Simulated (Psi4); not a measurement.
## SiNH₇Cl (charge +1): interaction calculation (part 1 of 2)

System: SiNH₇Cl, charge +1.
Method: SAPT0/6-31+G*, RHF (Psi4 1.11).

The geometry comes from this level: GFN2-xTB.

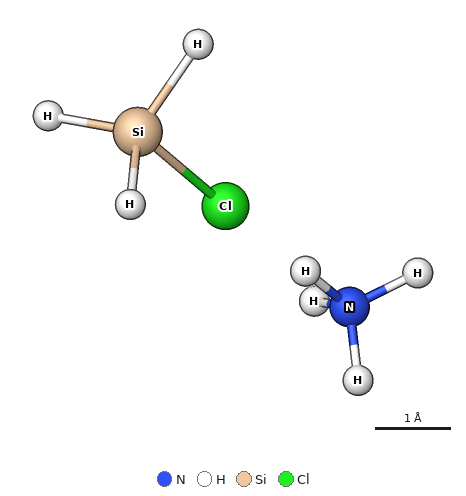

Fig. 1: The structure as given in the input (ball-and-stick view, seen at a tilt). Bond lengths as drawn: Cl–Si 2.04 Å, H–N 1.02 to 1.07 Å and H–Si 1.45 Å.

### The input (clh7nsi.inp)
```
memory 1600 MB

molecule m {
  1 1
  N      0.847040    -0.343260     2.230120
  H      0.336940    -1.104310     2.686670
  H      0.451060    -0.198410     1.251640
  H      1.839310    -0.583180     2.158570
  H      0.735650     0.522220     2.765840
  --
  0 1
  Si    -0.918420     0.377620    -2.442300
  Cl    -0.270590     0.064980    -0.528260
  H     -1.110090     1.819060    -2.444130
  H     -2.125010    -0.433310    -2.472700
  H      0.214100    -0.121400    -3.205450
  symmetry c1
  no_reorient
  no_com
}

set globals {
  basis 6-31+G*
  scf_type df
  freeze_core true
}

energy_value, wavefunction = energy("sapt0", return_wfn=True)
print_variables()
```

Hardware: 1 thread of Intel Xeon @ 2.80GHz (Skylake/Cascade Lake), 24 GiB of memory available, shared host.

Launch command:
```bash
psi4 -i clh7nsi.inp -o clh7nsi.out -n 1
```

### The program's output
```
Psi4 1.11 release

   => Loading Basis Set <=

    Name: 6-31+G*
    Role: ORBITAL
    Keyword: BASIS

   => Loading Basis Set <=

    Name: 6-31+G*
    Role: ORBITAL
    Keyword: BASIS

  //>>>>>>>>>>>>>>>>>>>>>>>>>>>>>>>>>>>//
  //              Dimer HF             //
  //<<<<<<<<<<<<<<<<<<<<<<<<<<<<<<<<<<<//

   => Loading Basis Set <=

    Name: 6-31+G*
    Role: ORBITAL
    Keyword: BASIS

         ---------------------------------------------------------
                                   SCF
                              RHF Reference
                        1 Threads,   1525 MiB Core
         ---------------------------------------------------------

  ==> Geometry <==

    Molecular point group: c1
    Full point group: C1

    Geometry (in Angstrom), charge = 1, multiplicity = 1:

       Center              X                  Y                   Z               Mass
    ------------   -----------------  -----------------  -----------------  -----------------
         N            0.847040000000    -0.343260000000     2.230120000000    14.003074004430
         H            0.336940000000    -1.104310000000     2.686670000000     1.007825032230
         H            0.451060000000    -0.198410000000     1.251640000000     1.007825032230
         H            1.839310000000    -0.583180000000     2.158570000000     1.007825032230
         H            0.735650000000     0.522220000000     2.765840000000     1.007825032230
         SI          -0.918420000000     0.377620000000    -2.442300000000    27.976926534650
         CL          -0.270590000000     0.064980000000    -0.528260000000    34.968852682000
         H           -1.110090000000     1.819060000000    -2.444130000000     1.007825032230
         H           -2.125010000000    -0.433310000000    -2.472700000000     1.007825032230
         H            0.214100000000    -0.121400000000    -3.205450000000     1.007825032230

  Running in c1 symmetry.

  Rotational constants: A =      1.84405  B =      0.04915  C =      0.04913 [cm^-1]
  Rotational constants: A =  55283.23691  B =   1473.59763  C =   1472.90010 [MHz]
  Nuclear repulsion =  156.364506030403334

  Charge       = 1
  Multiplicity = 1
  Electrons    = 44
  Nalpha       = 22
  Nbeta        = 22

  ==> Algorithm <==

  SCF Algorithm Type is DF.
  DIIS enabled.
  MOM disabled.
  Fractional occupation disabled.
  Guess Type is SAD.
  Energy threshold   = 1.00e-08
  Density threshold  = 1.00e-08
  Integral threshold = 1.00e-12

  ==> Primary Basis <==

  Basis Set: 6-31+G*
    Blend: 6-31+G*
    Number of shells: 42
    Number of basis functions: 79
    Number of Cartesian functions: 79
    Spherical Harmonics?: false
    Max angular momentum: 2

   => Loading Basis Set <=

    Name: (6-31+G* AUX)
    Role: JKFIT
    Keyword: DF_BASIS_SCF

  ==> Integral Setup <==

  DFHelper Memory: AOs need 0.030 GiB; user supplied 1.118 GiB.
  SCF_SUBTYPE=INCORE selected. In-core MEM_DF algorithm will be used.
  Using in-core AOs.

  ==> MemDFJK: Density-Fitted J/K Matrices <==

    J tasked:                   Yes
    K tasked:                   Yes
    wK tasked:                   No
    Memory [MiB]:              1144
    Algorithm:                 Core
    Schwarz Cutoff:           1E-12
    Mask sparsity (%):       4.2942
    Fitting Condition:        1E-10

   => Auxiliary Basis Set <=

  Basis Set: (6-31+G* AUX)
    Blend: HEAVY-AUG-CC-PVDZ-JKFIT
    Number of shells: 171
    Number of basis functions: 576
    Number of Cartesian functions: 576
    Spherical Harmonics?: false
    Max angular momentum: 3

  Minimum eigenvalue in the overlap matrix is 1.5213166063E-03.
  Reciprocal condition number of the overlap matrix is 2.1926483308E-04.
    Using symmetric orthogonalization.

  ==> Pre-Iterations <==

  SCF Guess: Superposition of Atomic Densities via on-the-fly atomic UHF (no occupation information).

   -------------------------
    Irrep   Nso     Nmo
   -------------------------
     A         79      79
   -------------------------
    Total      79      79
   -------------------------

  ==> Iterations <==

                           Total Energy        Delta E     RMS |[F,P]|

   @DF-RHF iter SAD:  -806.39389289747362   -8.06394e+02   0.00000e+00
   @DF-RHF iter   1:  -806.65983479629801   -2.65942e-01   3.53979e-03 ADIIS/DIIS
   @DF-RHF iter   2:  -806.71359225713081   -5.37575e-02   1.08923e-03 ADIIS/DIIS
   @DF-RHF iter   3:  -806.71821013782892   -4.61788e-03   3.97874e-04 ADIIS/DIIS
   @DF-RHF iter   4:  -806.71891996636839   -7.09829e-04   7.05415e-05 DIIS
   @DF-RHF iter   5:  -806.71894105647164   -2.10901e-05   1.46248e-05 DIIS
   @DF-RHF iter   6:  -806.71894221540083   -1.15893e-06   1.82190e-06 DIIS
   @DF-RHF iter   7:  -806.71894224088783   -2.54870e-08   3.58160e-07 DIIS
   @DF-RHF iter   8:  -806.71894224173923   -8.51401e-10   7.88521e-08 DIIS
   @DF-RHF iter   9:  -806.71894224177709   -3.78577e-11   1.36203e-08 DIIS
   @DF-RHF iter  10:  -806.71894224177856   -1.47793e-12   2.12674e-09 DIIS
  Energy and wave function converged.

  ==> Post-Iterations <==

    Orbital Energies [Eh]
    ---------------------

    Doubly Occupied:

       1A   -104.960800     2A    -68.940235     3A    -15.901379
       4A    -10.699932     5A     -8.169286     6A     -8.166449
       7A     -8.166446     8A     -6.297772     9A     -4.405314
      10A     -4.402543    11A     -4.402537    12A     -1.502938
      13A     -1.259319    14A     -0.962430    15A     -0.962370
      16A     -0.959598    17A     -0.865968    18A     -0.676467
      19A     -0.676301    20A     -0.675486    21A     -0.593569
      22A     -0.593449

    Virtual:

      23A     -0.094432    24A     -0.046070    25A     -0.033464
      26A     -0.028929    27A     -0.028836    28A     -0.001503
      29A     -0.001456    30A      0.009606    31A      0.047954
      32A      0.054762    33A      0.055097    34A      0.079942
      35A      0.080246    36A      0.082109    37A      0.103016
      38A      0.103786    39A      0.107603    40A      0.175062
      41A      0.221886    42A      0.281091    43A      0.361899
      44A      0.361960    45A      0.403640    46A      0.513069
      47A      0.582670    48A      0.583386    49A      0.690333
      50A      0.691893    51A      0.741072    52A      0.747826
      53A      0.749118    54A      0.768901    55A      0.802607
      56A      0.802770    57A      0.834901    58A      0.919705
      59A      0.944023    60A      0.944761    61A      0.991443
      62A      0.991863    63A      1.046392    64A      1.089331
      65A      1.090918    66A      1.162166    67A      1.223456
      68A      1.317925    69A      1.318451    70A      1.453488
      71A      1.585530    72A      1.585915    73A      1.625527
      74A      2.402702    75A      2.442161    76A      2.442821
      77A      3.114097    78A      4.073398    79A      4.599706

    Final Occupation by Irrep:
              A
    DOCC [    22 ]
    NA   [    22 ]
    NB   [    22 ]

  @DF-RHF Final Energy:  -806.71894224177856

   => Energetics <=

    Nuclear Repulsion Energy =            156.3645060304033336
    One-Electron Energy =               -1417.6857200986892167
    Two-Electron Energy =                 454.6022718265073195
    Total Energy =                       -806.7189422417784499

Computation Completed

Properties will be evaluated at   0.000000,   0.000000,   0.000000 [a0]

Properties computed using the SCF density matrix

 Multipole Moments:

 ------------------------------------------------------------------------------------
     Multipole            Electronic (a.u.)      Nuclear  (a.u.)        Total (a.u.)
 ------------------------------------------------------------------------------------

 L = 1.  Multiply by 2.5417464519 to convert [e a0] to [Debye]
 Dipole X            :         22.0558705          -21.1397426            0.9161279
 Dipole Y            :         -7.6937282            7.3495039           -0.3442242
 Dipole Z            :         52.9858598          -50.6849869            2.3008729
 Magnitude           :                                                    2.5003593

 ------------------------------------------------------------------------------------

	total time  =          1 seconds =       0.02 minutes

  //>>>>>>>>>>>>>>>>>>>>>>>>>>>>>>>>>>>//
  //            Monomer A HF           //
  //<<<<<<<<<<<<<<<<<<<<<<<<<<<<<<<<<<<//

  ==> Geometry <==

    Molecular point group: c1
    Full point group: C1

    Geometry (in Angstrom), charge = 1, multiplicity = 1:

       Center              X                  Y                   Z               Mass
    ------------   -----------------  -----------------  -----------------  -----------------
         N            0.847040000000    -0.343260000000     2.230120000000    14.003074004430
         H            0.336940000000    -1.104310000000     2.686670000000     1.007825032230
         H            0.451060000000    -0.198410000000     1.251640000000     1.007825032230
         H            1.839310000000    -0.583180000000     2.158570000000     1.007825032230
         H            0.735650000000     0.522220000000     2.765840000000     1.007825032230
      Gh(SI)         -0.918420000000     0.377620000000    -2.442300000000    27.976926534650
      Gh(CL)         -0.270590000000     0.064980000000    -0.528260000000    34.968852682000
      Gh(H)          -1.110090000000     1.819060000000    -2.444130000000     1.007825032230
      Gh(H)          -2.125010000000    -0.433310000000    -2.472700000000     1.007825032230
      Gh(H)           0.214100000000    -0.121400000000    -3.205450000000     1.007825032230

  Running in c1 symmetry.

  Rotational constants: A =      1.84405  B =      0.04915  C =      0.04913 [cm^-1]
  Rotational constants: A =  55283.23691  B =   1473.59763  C =   1472.90010 [MHz]
  Nuclear repulsion =   16.212934534410305

  Charge       = 1
  Multiplicity = 1
  Electrons    = 10
  Nalpha       = 5
  Nbeta        = 5

  ==> Iterations <==

                           Total Energy        Delta E     RMS |[F,P]|

   @DF-RHF iter SAD:   -56.48037906667064   -5.64804e+01   0.00000e+00
   @DF-RHF iter   1:   -56.49219582531823   -1.18168e-02   2.97922e-03 ADIIS/DIIS
   @DF-RHF iter   2:   -56.52629414452751   -3.40983e-02   9.00441e-04 ADIIS/DIIS
   @DF-RHF iter   3:   -56.52900921767000   -2.71507e-03   3.35139e-04 ADIIS/DIIS
   @DF-RHF iter   4:   -56.52942025017308   -4.11033e-04   4.82506e-05 DIIS
   @DF-RHF iter   5:   -56.52942813054425   -7.88037e-06   2.69902e-06 DIIS
   @DF-RHF iter   6:   -56.52942817756642   -4.70222e-08   2.26071e-07 DIIS
   @DF-RHF iter   7:   -56.52942817780652   -2.40092e-10   4.22381e-08 DIIS
   @DF-RHF iter   8:   -56.52942817781784   -1.13261e-11   1.02871e-08 DIIS
   @DF-RHF iter   9:   -56.52942817781840   -5.61329e-13   5.59422e-10 DIIS
  Energy and wave function converged.

  ==> Post-Iterations <==

    Final Occupation by Irrep:
              A
    DOCC [     5 ]
    NA   [     5 ]
    NB   [     5 ]

  @DF-RHF Final Energy:   -56.52942817781840

   => Energetics <=

    Nuclear Repulsion Energy =             16.2129345344103051
    One-Electron Energy =                -104.5278731171941473
    Two-Electron Energy =                  31.7855104049654393
    Total Energy =                        -56.5294281778184029

Computation Completed

Properties will be evaluated at   0.000000,   0.000000,   0.000000 [a0]

Properties computed using the SCF density matrix

 Multipole Moments:

 ------------------------------------------------------------------------------------
     Multipole            Electronic (a.u.)      Nuclear  (a.u.)        Total (a.u.)
 ------------------------------------------------------------------------------------

 L = 1.  Multiply by 2.5417464519 to convert [e a0] to [Debye]
 Dipole X            :        -15.9757561           17.5597887            1.5840326
 Dipole Y            :          6.4753765           -7.1176535           -0.6422770
 Dipole Z            :        -42.0731154           46.2483257            4.1752103
 Magnitude           :                                                    4.5115474

 ------------------------------------------------------------------------------------

	total time  =          0 seconds =       0.00 minutes

  //>>>>>>>>>>>>>>>>>>>>>>>>>>>>>>>>>>>//
  //            Monomer B HF           //
  //<<<<<<<<<<<<<<<<<<<<<<<<<<<<<<<<<<<//

  ==> Geometry <==

    Molecular point group: c1
    Full point group: C1

    Geometry (in Angstrom), charge = 0, multiplicity = 1:
```

Run time: the Psi4 run behind this (10 atoms in its input) took 4.2 s of wall time on one thread of Intel Xeon at 2.8 GHz (Skylake/Cascade Lake). The machine was shared with other jobs.
